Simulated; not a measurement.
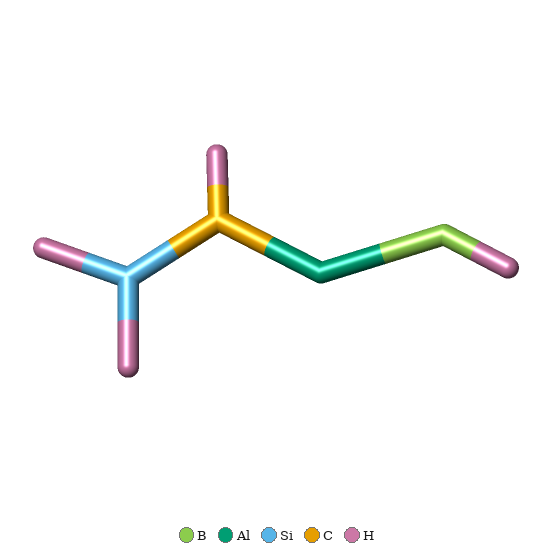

Rendered structure (stick style). Every bond is drawn as one stick, whatever its order.

Question: Which formula does it have?

Answer: CH₄AlBSi, 8 atoms: 1 carbon, 4 hydrogen, 1 aluminium, 1 boron and 1 silicon.

Question: How many atoms are distinct by symmetry?

Answer: 8: 1 B, 1 Al, 1 Si, 1 C, 1 H, 1 H, 1 H, 1 H.

Question: How many bonds of each kind are drawn?

Answer: 2 Si–H, 1 Al–B, 1 C–H, 1 C–Si, 1 B–H, 1 C–Al. Sticks follow a distance rule.

Question: Which point group does it belong to?

Answer: Cs.

More results for the same structure follow; atom numbers are the same in all pictures, views and colours differ. The computed structure is the end point of a PBE0-D4/def2-TZVP optimisation. No frequency run is at hand to confirm it as a minimum.

**Electronic properties**

No frequency run is at hand to confirm it as a minimum. Level of theory: RHF-CCSD(T), frozen core/def2-TZVPP.

Question: What is the T1 diagnostic?

Answer: 0.021.

**Charges**

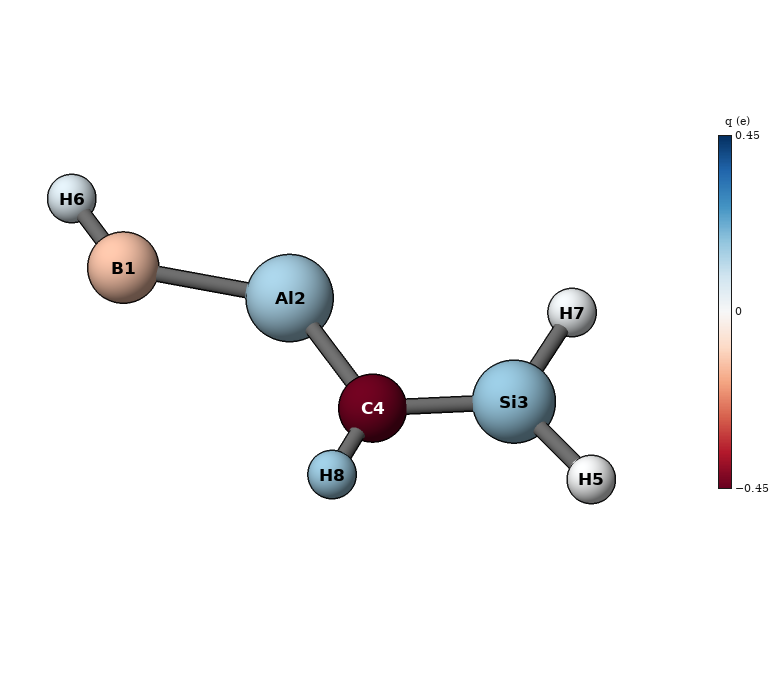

Atoms are coloured by their Mulliken charges. No frequency run is at hand to confirm it as a minimum. Method: RKS PBE0-D4/def2-TZVP.

Question: Which atom carries the highest charge (most positive or least negative)?

Answer: Si3, H8 (0.17 e).

Question: And the lowest?

Answer: C4 (−0.44 e).

List the Mulliken charges.

```tsv
atom	value (e)
B1	−0.13
Al2	0.15
Si3	0.17
C4	−0.44
H5	0.00
H6	0.06
H7	0.02
H8	0.17
```

**Dipole moment**

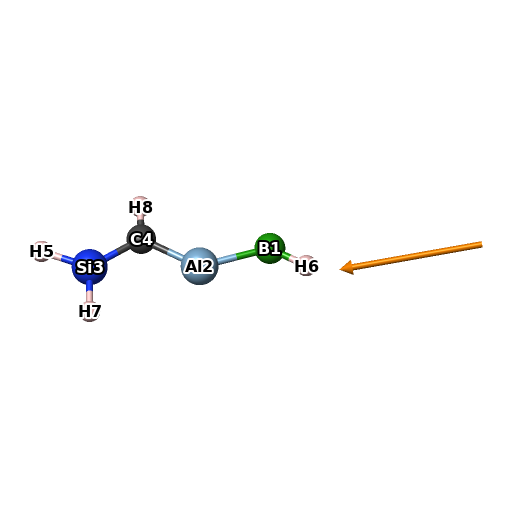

The arrow beside the molecule shows the direction of the dipole moment, from the negative to the positive end (its length means nothing). No frequency run is at hand to confirm it as a minimum. Method: RKS PBE0-D4/def2-TZVP.

Question: How large is the dipole moment?

Answer: 2.97 D; it points from the side of H6 to the side of H5 (the outermost atoms at the two ends).

Mulliken values depend strongly on the basis set and can even reverse the polarity of a bond.

Wall-clock times with 8 atoms in the input: PBE0-D4/def2-TZVP, 40 s; CCSD(T)/def2-TZVPP, 48 s. They ran on 2 threads of Arm Neoverse V1. Launch command: `dft run in.yaml --threads 2 --pin off --events-out ev --progress --plain --max-ram 4352MiB`. The times give a sense of scale, and aren't a controlled comparison. The hosts were shared, so the times are rough. The program was a development build.
